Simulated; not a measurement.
# Stack of 1T-ZrSSe under 1T-PtSe2, shifted by a third of the diagonal in a perpendicular field

What dipole does a perpendicular field induce in the stack of 1T-ZrSSe under 1T-PtSe2, shifted by a third of the diagonal, and does the gap follow? A positive field points along +c.

Main program and level: unnamed code; plane-wave DFT, PBE-D3(BJ), built-in PAW.

## 1. Set-up

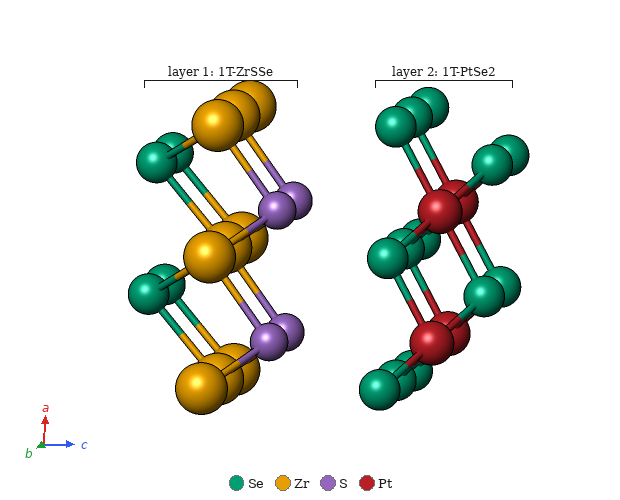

Start, viewed from the side, with the c axis across the page; selenium teal, zirconium orange, sulfur purple, platinum red. 2×2×1 cells are drawn. Bonds to atoms that aren't drawn are left out. Some periodic images of atoms are drawn too.

The cell holds 6 atoms: 3 Se, 1 Zr, 1 S and 1 Pt. Its edges and angles: a = 3.745 Å, b = 3.745 Å, c = 48.220 Å, α = 90.0°, β = 90.0°, γ = 120.0°. Regions: layer 1: 1T-ZrSSe, 3 atoms (1 Se, 1 Zr and 1 S); layer 2: 1T-PtSe2, 3 atoms (2 Se and 1 Pt). Vacuum lies along c.

Structure file:

```cif
data_structure
_symmetry_space_group_name_H-M 'P 1'
_symmetry_Int_Tables_number 1
_cell_length_a 3.7450
_cell_length_b 3.7450
_cell_length_c 48.2200
_cell_angle_alpha 90.000
_cell_angle_beta 90.000
_cell_angle_gamma 120.000
_cell_volume 585.68
loop_
_atom_site_label
_atom_site_type_symbol
_atom_site_fract_x
_atom_site_fract_y
_atom_site_fract_z
_atom_site_occupancy
Se1 Se 0.66667 0.33333 0.41062 1
Zr2 Zr 0.00000 0.00000 0.44742 1
S3 S 0.33333 0.66667 0.47910 1
Se4 Se 0.00000 0.00000 0.54235 1
Pt5 Pt 0.33333 0.66667 0.56587 1
Se6 Se 0.66667 0.33333 0.58938 1
```

## 2. Relaxing the slab

The starting cell is a guess, so the in-plane lattice and the atoms are relaxed first, with the slab cut off from its images along the normal.

input.yaml

```yaml
crystal:
  lattice:
    - [3.745, 0.0, 0.0]
    - [-1.8725, 3.2432651372, 0.0]
    - [0.0, 0.0, 48.2199755762]
  atoms:
    - { symbol: Se, position: [0.6666666667, 0.3333333333, 0.4106182088] }
    - { symbol: Zr, position: [0.0, 0.0, 0.4474220583] }
    - { symbol: S, position: [0.3333333333, 0.6666666667, 0.4791013995] }
    - { symbol: Se, position: [0.0, 0.0, 0.5423531942] }
    - { symbol: Pt, position: [0.3333333333, 0.6666666667, 0.5658674927] }
    - { symbol: Se, position: [0.6666666667, 0.3333333333, 0.5893817912] }
  periodic: [true, true, false]
kpoints:
  mp_grid: { grid: [12, 12, 1] }
hamiltonian:
  xc: pbe
  dispersion: d3bj
scf:
  occupations: { method: fermi_dirac, width: 0.05 }
  convergence: { dr2_threshold: 1.0e-09 }
relax:
  f_tol: 0.004
  max_steps: 90
  cell: {}
output:
  write_potential: true
  write_density: true
  volumetric_format: npy
```

Launch:

```sh
$ dft run input.yaml --threads 2 --pin off --max-ram 3072MiB --backend cpu --events-out ev --progress --plain --runs-dir out
```

Numbers of over 12 decimals in the logs are rounded to 6 here.

Output:

```text
Warning: relax.cell: scf.convergence.dr2_threshold = 1e-9 eV is looser than the 1.73058540351e-10 eV advised for a relaxation that steers and ends on the stress (1e-10 eV for each atom of the cell: 6, times the square of relax.cell.stress_2d_tol = 0.05 N/m over 18.6 Å (the atoms' height at the walk's start and 5 Å past either face), 2.685e-2 GPa, over a crystal's default 0.05). What an SCF threshold leaves in a stress goes as its square root, and in the free energy as the threshold itself, and one threshold admits the most on a small cell: [figures from the program's tests cut] Set scf.convergence.dr2_threshold to 1.73058540351e-10 eV or tighter. [rest of the remark cut]
Engine: dft, aarch64-unknown-linux-gnu
Pseudopotentials: kind: paw
Pseudopotential: Se, paw, valence charge 16, recommended cutoff 420 eV (normal), Se.paw
Pseudopotential: Zr, paw, valence charge 12, recommended cutoff 420 eV (normal), Zr.paw
Pseudopotential: S, paw, valence charge 6, recommended cutoff 420 eV (normal), S.paw
Pseudopotential: Pt, paw, valence charge 18, recommended cutoff 420 eV (normal), Pt.paw
Functional definition: PBE
  parameter kappa = 0.804
  parameter beta = 0.066725
  exchange = pbe_x(kappa = kappa, mu = beta*pi^2/3)
  correlation = pbe_c(beta = beta)
Crystal: 6 atoms, lattice volume = 585.681 Å³
Basis set: ecut = 420 eV, 11525 PW (Γ), exchange–correlation on 54×54×648 points (8 copies of the dense FFT grid, shifted against one another)
Bands: 51, of which v1, the nominal top of the filled ones, is band 42 counted from 1 (41 counted from 0)
Symmetry: 6 space group operations
Space group: P3m1 (ITA 156), of the structure as read, at distance tolerance 8.4e-5 Å
k-points: 19 of 144 (time reversal used)
Non-local potential: Se, projectors of the file, l = 0: 2, l = 1: 2, l = 2: 3, l = 3: 1
Non-local potential: Zr, projectors of the file, l = 0: 3, l = 1: 2, l = 2: 2, l = 3: 2
Non-local potential: S, projectors of the file, l = 0: 2, l = 1: 2, l = 2: 2
Non-local potential: Pt, projectors of the file, l = 0: 3, l = 1: 2, l = 2: 2, l = 3: 1
PAW form: soft (Blöchl's): semilocal exchange-correlation on the pseudo side does not see the compensation charge
PAW one-centre angular grid: Se, 590 points (default); XC on 64 Gauss nodes
PAW one-centre angular grid: Zr, 590 points (default); XC on 64 Gauss nodes
PAW one-centre angular grid: S, 110 points (default); XC on 64 Gauss nodes
PAW one-centre angular grid: Pt, 590 points (default); XC on 64 Gauss nodes
Initial density: superposition of atomic densities (neutral atoms: chi_scale 0, normalization atom), corrected by the library's trained network
Initial wavefunctions: pseudopotential atomic-orbital guess
Functional: x = pbe(κ = 0.804, μ = 0.219515), c = pbe(β = 0.066725)
SCF iter   1: F=—  HF=-34023.103090 eV  |F-HF|=—  |Δ(HF+E_count)|=         —  Δρ=1.40e-3  dr2=7.22e-2  ethr=1.77e-3  ⟨swp⟩=15.4  Hψ=5696  notcnv=0  defer=4
preconditioner: auto → Resta (q_TF=auto, 1.974 Å⁻¹)  ε∞=2.2  [insulator: Δε(μ)=0.392 eV  Ē_g=8.508 eV  σ=0.050 eV  W_gap=0.96  n_scr=60 (ndim 8)  ℏωp=9.5 eV  f_vac=0.747  D(μ)=0.04/eV (n_scr^D=0)  ε∞_Penn≈2.2  vacuum switching on, ρ_ref=5.3e-3 e/Å³]
SCF iter   2: F=—  HF=-34023.101253 eV  |F-HF|=—  |Δ(HF+E_count)|=   1.84e-3  Δρ=1.38e-3  dr2=8.43e-2  ethr=8.59e-5  ⟨swp⟩=3.2  Hψ=2345  notcnv=0  defer=44
preconditioner: auto → LDOS  [insulator: Δε(μ)=0.233 eV  Ē_g=8.411 eV  σ=0.050 eV  W_gap=0.79  n_scr=60 (ndim 8)  ℏωp=9.5 eV  f_vac=0.747  D(μ)=0.44/eV (n_scr^D=4)  ε∞_Penn≈2.3  β→1.0]
SCF iter   3: F=—  HF=-34023.103188 eV  |F-HF|=—  |Δ(HF+E_count)|=   1.93e-3  Δρ=1.35e-3  dr2=8.78e-2  ethr=8.59e-5  ⟨swp⟩=3.2  Hψ=1739  notcnv=0  defer=44
SCF iter   4: F=—  HF=-34023.095841 eV  |F-HF|=—  |Δ(HF+E_count)|=   7.35e-3  Δρ=6.16e-4  dr2=1.71e-2  ethr=8.59e-5  ⟨swp⟩=2.3  Hψ=1324  notcnv=0  defer=44
SCF iter   5: F=—  HF=-34023.093712 eV  |F-HF|=—  |Δ(HF+E_count)|=   2.13e-3  Δρ=1.49e-4  dr2=1.27e-3  ethr=2.04e-5  ⟨swp⟩=2.7  Hψ=1364  notcnv=0  defer=44
SCF iter   6: F=—  HF=-34023.093585 eV  |F-HF|=—  |Δ(HF+E_count)|=   1.27e-4  Δρ=4.44e-5  dr2=2.61e-5  ethr=1.51e-6  ⟨swp⟩=2.9  Hψ=1536  notcnv=0  defer=46
SCF iter   7: F=—  HF=-34023.093549 eV  |F-HF|=—  |Δ(HF+E_count)|=   3.62e-5  Δρ=2.09e-5  dr2=7.04e-6  ethr=3.11e-8  ⟨swp⟩=3.7  Hψ=1812  notcnv=0  defer=46
SCF iter   8: F=—  HF=-34023.093793 eV  |F-HF|=—  |Δ(HF+E_count)|=   2.44e-4  Δρ=8.45e-6  dr2=7.08e-7  ethr=8.38e-9  ⟨swp⟩=2.7  Hψ=1403  notcnv=0  defer=46
SCF iter   9: F=—  HF=-34023.093793 eV  |F-HF|=—  |Δ(HF+E_count)|=   3.56e-7  Δρ=3.50e-6  dr2=1.06e-7  ethr=8.43e-10  ⟨swp⟩=3.4  Hψ=1859  notcnv=0  defer=46
SCF iter  10: F=—  HF=-34023.093793 eV  |F-HF|=—  |Δ(HF+E_count)|=   1.04e-7  Δρ=1.44e-6  dr2=7.24e-9  ethr=1.27e-10  ⟨swp⟩=3.1  Hψ=1512  notcnv=0  defer=46
SCF iter  11: F=-34023.093793 eV  HF=-34023.093793 eV  |F-HF|=1.01e-8  |Δ(HF+E_count)|=   3.71e-8  Δρ=4.88e-7  dr2=8.24e-10  ethr=1.19e-12  ⟨swp⟩=10.0  Hψ=7828  notcnv=0
SCF 1 converged in 11 iterations: F = -34023.093793 eV  dr2 = 8.24e-10
  greatest PAW one-centre occupation: 1.000 electrons in one spin orbital (limit 2), on the Pt atom at site 4 (counted from 0), in its partial waves of l = 0
relax step   1: F+E_penalty+E_count = -34023.09379346 eV  Δ(F+E_penalty+E_count) = +0.000e0 eV  max|allowed force component| = 2.168e0 eV/Å  Δτ_max = 0.0000 Å  P = +1.721 N/m  Ω = 585.681 Å³  fix = [c, alpha, beta]  reactions: c +0.000 N/m  (11 SCF iters, accepted)
Crystal: 6 atoms, lattice volume = 583.295 Å³
Basis set: ecut = 420 eV, 11465 PW (Γ), exchange–correlation on 54×54×648 points (8 copies of the dense FFT grid, shifted against one another)
Initial density: handed on by an earlier stage of this run
Initial wavefunctions: those handed on with the density
iter 1 solved again at ethr=3.27e-4 eV; its pass at ethr=3.10e-3 eV (dr2=2.75e-1 eV) is discarded
SCF iter   1: F=—  HF=-34023.699868 eV  |F-HF|=—  |Δ(HF+E_count)|=         —  Δρ=5.32e-3  dr2=2.77e-1  ethr=3.27e-4  ⟨swp⟩=2.9  Hψ=5425  notcnv=0
preconditioner: auto → Resta (q_TF=auto, 1.975 Å⁻¹)  ε∞=2.3  [insulator: Δε(μ)=0.647 eV  Ē_g=8.286 eV  σ=0.050 eV  W_gap=1.00  n_scr=60 (ndim 8)  ℏωp=9.5 eV  f_vac=0.747  D(μ)=0.01/eV (n_scr^D=0)  ε∞_Penn≈2.3  vacuum switching on, ρ_ref=5.0e-3 e/Å³]
SCF iter   2: F=—  HF=-34023.659831 eV  |F-HF|=—  |Δ(HF+E_count)|=   4.00e-2  Δρ=3.01e-3  dr2=8.13e-2  ethr=3.27e-4  ⟨swp⟩=4.2  Hψ=1859  notcnv=0  defer=2
SCF iter   3: F=—  HF=-34023.650131 eV  |F-HF|=—  |Δ(HF+E_count)|=   9.70e-3  Δρ=1.66e-3  dr2=4.02e-2  ethr=9.67e-5  ⟨swp⟩=3.4  Hψ=1834  notcnv=0  defer=2
[...]
relax step   3: F+E_penalty+E_count = -34023.65535852 eV  Δ(F+E_penalty+E_count) = -8.203e-3 eV  max|allowed force component| = 3.023e-1 eV/Å  Δτ_max = 0.1935 Å  P = -0.348 N/m  Ω = 571.680 Å³  energy of the carried Pulay correction = +4.834e-4 eV  fix = [c, alpha, beta]  reactions: c -0.000 N/m  (12 SCF iters, accepted)
[...]
relax step   4: F+E_penalty+E_count = -34023.67281705 eV  Δ(F+E_penalty+E_count) = -1.746e-2 eV  max|allowed force component| = 1.052e-1 eV/Å  Δτ_max = 0.1475 Å  P = -0.439 N/m  Ω = 573.986 Å³  energy of the carried Pulay correction = +4.030e-4 eV  fix = [c, alpha, beta]  reactions: c -0.000 N/m  (14 SCF iters, accepted)
[...]
relax step   5: F+E_penalty+E_count = -34023.67476697 eV  Δ(F+E_penalty+E_count) = -1.950e-3 eV  max|allowed force component| = 5.167e-2 eV/Å  Δτ_max = 0.0376 Å  P = +0.151 N/m  Ω = 572.740 Å³  energy of the carried Pulay correction = +4.464e-4 eV  fix = [c, alpha, beta]  reactions: c +0.000 N/m  (11 SCF iters, accepted)
[...]
relax step   6: F+E_penalty+E_count = -34023.67505017 eV  Δ(F+E_penalty+E_count) = -2.832e-4 eV  max|allowed force component| = 5.360e-3 eV/Å  Δτ_max = 0.0104 Å  P = -0.017 N/m  Ω = 573.249 Å³  energy of the carried Pulay correction = +4.286e-4 eV  fix = [c, alpha, beta]  reactions: c -0.000 N/m  (10 SCF iters, accepted)
[...]
relax step   7: F+E_penalty+E_count = -34023.67507237 eV  Δ(F+E_penalty+E_count) = -2.220e-5 eV  max|allowed force component| = 3.093e-3 eV/Å  Δτ_max = 0.0030 Å  P = +0.002 N/m  Ω = 573.151 Å³  energy of the carried Pulay correction = +4.321e-4 eV  fix = [c, alpha, beta]  reactions: c +0.000 N/m  (9 SCF iters, accepted)
Basis set: ecut = 420 eV, 11225 PW (Γ), exchange–correlation on 50×50×648 points (8 copies of the dense FFT grid, shifted against one another)
Initial wavefunctions: pseudopotential atomic-orbital guess (no wavefunctions were taken with the density)
iter 1 solved again at ethr=2.62e-7 eV; its pass at ethr=3.10e-3 eV (dr2=2.20e-4 eV) is discarded
SCF iter   1: F=—  HF=-34023.674469 eV  |F-HF|=—  |Δ(HF+E_count)|=         —  Δρ=1.45e-5  dr2=1.87e-7  ethr=2.62e-7  ⟨swp⟩=6.1  Hψ=9652  notcnv=0
eigensolver tolerance schedule: the retry pair's looser diagonalisation over-reported the residual by 1175.74 of it (diagonalisation noise at 0.11 of the residual, at the tolerance the schedule requests for it); recorded, not acted on — ethr = c·dr2/N_el stays at c = 1.0e-1
preconditioner: auto → Resta (q_TF=auto, 1.981 Å⁻¹)  ε∞=2.3  [insulator: Δε(μ)=0.560 eV  Ē_g=8.383 eV  σ=0.050 eV  W_gap=0.99  n_scr=60 (ndim 8)  ℏωp=9.6 eV  f_vac=0.748  D(μ)=0.02/eV (n_scr^D=0)  ε∞_Penn≈2.3  vacuum switching on, ρ_ref=5.1e-3 e/Å³]
SCF iter   2: F=—  HF=-34023.674652 eV  |F-HF|=—  |Δ(HF+E_count)|=   1.83e-4  Δρ=7.23e-6  dr2=5.12e-8  ethr=2.23e-10  ⟨swp⟩=4.9  Hψ=2958  notcnv=0
SCF iter   3: F=—  HF=-34023.674652 eV  |F-HF|=—  |Δ(HF+E_count)|=   5.44e-8  Δρ=2.14e-6  dr2=8.62e-8  ethr=6.10e-11  ⟨swp⟩=3.0  Hψ=2069  notcnv=0
SCF iter   4: F=—  HF=-34023.674652 eV  |F-HF|=—  |Δ(HF+E_count)|=   7.30e-9  Δρ=1.01e-6  dr2=6.10e-9  ethr=6.10e-11  ⟨swp⟩=2.6  Hψ=1347  notcnv=0
SCF iter   5: F=-34023.674652 eV  HF=-34023.674652 eV  |F-HF|=1.09e-10  |Δ(HF+E_count)|=   1.20e-9  Δρ=3.26e-7  dr2=7.65e-10  ethr=1.19e-12  ⟨swp⟩=15.3  Hψ=8102  notcnv=0
SCF 8 converged in 5 iterations: F = -34023.674652 eV  dr2 = 7.65e-10
relax step   8: F+E_penalty+E_count = -34023.67465206 eV  Δ(F+E_penalty+E_count) = +4.203e-4 eV  max|allowed force component| = 3.085e-3 eV/Å  Δτ_max = 0.0000 Å  P = +0.002 N/m  Ω = 573.151 Å³  fix = [c, alpha, beta]  reactions: c +0.000 N/m  stress off target by 1.74e-3 N/m on what of the cell is left free  SCF on the basis re-selected at this cell (its energy is not comparable with the rows above)  (5 SCF iters)
basis re-selected at this cell: Δ(F+E_penalty+E_count) = +4.203e-4 eV, ΔP = -0.000 N/m vs the last step (what re-selecting the basis moved, of the pressure what is left beyond the Pulay correction that the steps carried, after the strain that the cell walked since its last selection, with what the two solves' SCF thresholds leave and, on support functions, any second-order correction that the steps lacked; it is no measure of the basis error at this ecutwfc). The dense FFT grid was sized anew with the basis: this SCF ran on 25×25×324 points, the steps before it on 27×27×324, so part of this shift can come from that change (see relax.cell in the input reference). [rest of the remark cut]
WARN: The output density's exchange-correlation potential varies sharply where the density is thin. Do not read a vacuum level from v_tot or v_xc, or from such a field of the output density. On a cell that repeats whose density bears no net charge and no dipole along the vacuum's axis use v_es (v_loc + v_h of the components); under efield.dipole_correction with no amplitude use v_es + v_field, which holds any externa [...]
SCF converged after 5 iterations
Free energy (F): -34023.674652 eV
Harris-Foulkes:  -34023.674652 eV  (|F-HF|=1.09e-10)
Internal energy: -34023.674302 eV  (E = F + TS)
E sigma→0 (E₀):  -34023.674477 eV
Entropy (-TS):   -0.000350 eV (-0.058 meV/atom)
Fermi energy:    -5.347699 eV
--- Per-component energies (eV) ---
  E_band       = -2853.863741
  E_kinetic    = 1432.677786
  E_local      = -460204.037303  (includes V_loc(G=0)·N_el)
  E_nonlocal   = -1480.543116
  E_hartree    = 228996.426524
  E_xc         = -834.248965
  E_vxc        = -877.020353  (∫ρ·V_xc dr)
  E_paw        = -18742.298204  (= ΣΔE_a)
  E_vpaw       = 282.207016  (= ΣTr[D̂ρ^β])
  E_aug_tail   = -0.001549  (compensation charges beyond the density's cutoff)
  E_ewald      = 216810.378664
  E_disp       = -2.028138  (pairwise vdW)
  E_smearing   = -0.000350  (= −TS)
  E_closure    = -0.000000  (closes the sum)
  Σ components = -34023.674652   (vs F -34023.674652, Δ=0.00e0)
--- Forces (eV/Å), atoms counted from 1 ---
  atom   1  Se     0.00000000    -0.00000000     0.00006952
  atom   2  Zr    -0.00000000     0.00000000     0.00113251
  atom   3  S      0.00000000     0.00000000     0.00020462
  atom   4  Se     0.00000000    -0.00000000    -0.00048678
  atom   5  Pt     0.00000000    -0.00000000    -0.00308588
  atom   6  Se    -0.00000000     0.00000000     0.00215811
  max |Σ_I F_I| component: 7.90e-6 eV/Å
--- 2D stress c σ (N/m, compression-positive) ---
        0.001742      -0.000000       0.000000
       -0.000000       0.001742      -0.000000
        0.000000      -0.000000       0.000000
  P = ½ c Tr σ = 0.0017 N/m
--- Band table (eV; the first three rows and the last of 19) ---
  k-point 0: bands = [... 38 lower, -5.8098, -5.8098, -5.7076, -5.7076, -4.4976, -4.4976, -3.7011, -2.7857, ... 5 higher]
  k-point 1: bands = [... 38 lower, -6.0014, -5.9866, -5.7480, -5.6761, -4.4233, -4.2233, -3.5720, -3.2506, ... 5 higher]
  k-point 2: bands = [... 38 lower, -6.3801, -6.0004, -5.8231, -5.6965, -4.5311, -4.0716, -3.7458, -3.2402, ... 5 higher]
  k-point 18: bands = [... 38 lower, -7.7467, -7.6803, -6.7362, -6.6825, -4.0468, -4.0207, -3.6387, -3.2382, ... 5 higher]
  the weakly bound empty levels are not read free of the cell's end (no_gap_told)
--- Relaxed structure (7 steps of the walk, 7 accepted, 1 SCFs on fresh bases) ---
  F+E_penalty+E_count = -34023.67465206 eV   max|allowed force component| = 3.085e-3 eV/Å   (the final SCF, on the basis selected at the relaxed cell)
  cell:  # Å, volume = 573.1506 Å³
    - [3.704722, -1.4905977484785715e-18, 0]
    - [-1.852361, 3.208383, 0]
    - [0, 0, 48.2199755762]
  atoms:
    - { symbol: Se, position: [0.666667, 0.333333, 0.414243] }
    - { symbol: Zr, position: [4.54299598516616e-19, 0, 0.448375] }
    - { symbol: S, position: [0.333333, 0.666667, 0.477293] }
    - { symbol: Se, position: [-2.2915827518582294e-18, 0, 0.537544] }
    - { symbol: Pt, position: [0.333333, 0.666667, 0.564896] }
    - { symbol: Se, position: [0.666667, 0.333333, 0.592392] }
```

Wall time 8.1 min (2 threads of Arm Neoverse N1, shared host); peak memory 1 GiB.

Step by step:

```tsv
step	energy less that of the first step (eV)	largest force component (eV/Å)	volume (Å³)
1	0.0000	2.1682	585.68
2	-0.5534	0.3583	583.29
3	-0.5616	0.3023	571.68
4	-0.5790	0.1052	573.99
5	-0.5810	0.0517	572.74
6	-0.5813	0.0054	573.25
7	-0.5813	0.0031	573.15
8*	-0.5809	0.0031	573.15
```

Relaxation steps marked * repeat the geometry before them on a plane-wave basis chosen anew for their cell, so energy and pressure can jump there.

Forces are held to the 6 operations that the run works with; a distortion that breaks them can't arise in this run.

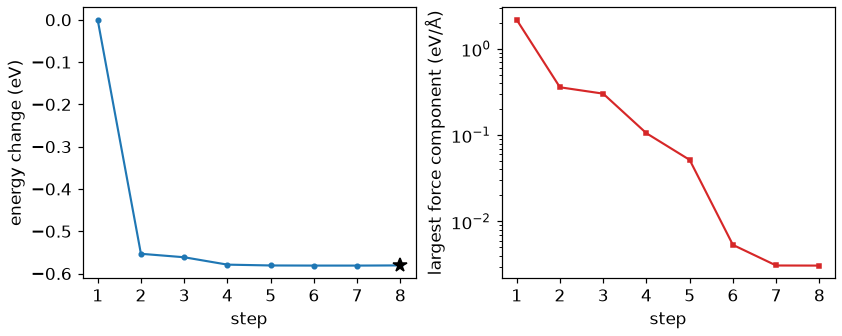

Energy and largest force along the relaxation. Stars mark steps on a basis chosen anew.

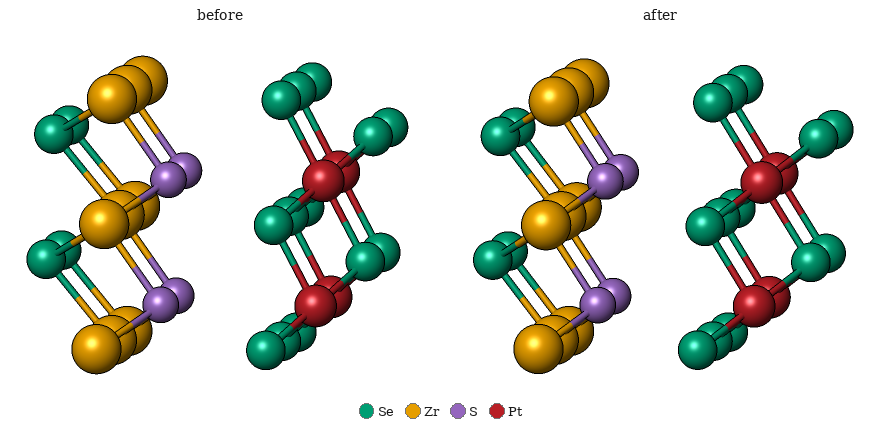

Before and after, at one scale. Bonds to atoms that aren't drawn are left out.

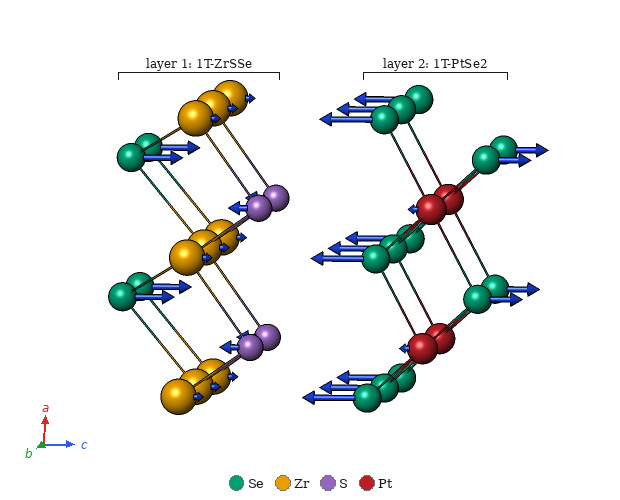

Displacements in the relaxation, exaggerated, measured against the changing cell; the longest in the cell stands for 0.23 Å. Bonds to atoms that aren't drawn are left out. 2×2×1 cells are drawn. Some periodic images of atoms are drawn too.

```tsv
cell as run	before	after	change
a (Å)	3.745	3.705	-1.1 %
b (Å)	3.745	3.705	-1.1 %
```

The atoms that moved most (Å, along periodic axes as changes of fractional coordinates times the final cell, across vacuum about the mean position):

```tsv
atom	dx	dy	dz	length
Se4	0.000	0.000	-0.232	0.232
Se1	0.000	0.000	0.175	0.175
Se6	0.000	0.000	0.145	0.145
S3	0.000	0.000	-0.087	0.087
Pt5	0.000	0.000	-0.047	0.047
Zr2	0.000	0.000	0.046	0.046
```

The relaxed structure:

```cif
data_structure
_symmetry_space_group_name_H-M 'P 1'
_symmetry_Int_Tables_number 1
_cell_length_a 3.7047
_cell_length_b 3.7047
_cell_length_c 48.2200
_cell_angle_alpha 90.000
_cell_angle_beta 90.000
_cell_angle_gamma 120.000
_cell_volume 573.15
loop_
_atom_site_label
_atom_site_type_symbol
_atom_site_fract_x
_atom_site_fract_y
_atom_site_fract_z
_atom_site_occupancy
Se1 Se 0.66667 0.33333 0.41424 1
Zr2 Zr 0.00000 0.00000 0.44838 1
S3 S 0.33333 0.66667 0.47729 1
Se4 Se 0.00000 0.00000 0.53754 1
Pt5 Pt 0.33333 0.66667 0.56490 1
Se6 Se 0.66667 0.33333 0.59239 1
```

This step gave:

| Property | Result |
| --- | --- |
| energy at zero smearing | -34023.6745 eV |

The lattice constant a goes from 3.745 to 3.705 Å.

(Part 1 of 2 ends here.)

[Logs are printed without paths, hosts, clocks, repeated set-up lines and the standing remarks that a program may print on its own settings, such as how far it seeks lower states.]

[Hosts, paths, dates, database ids (printed as entryN), source tags and the programs' standing remarks are cut or masked in the printed files.]

[Maps of the electrostatic potential energy from the program leave out the sawtooth potential of an applied field or a dipole correction, so their vacuum need not be flat; planar profiles and work functions include it.]
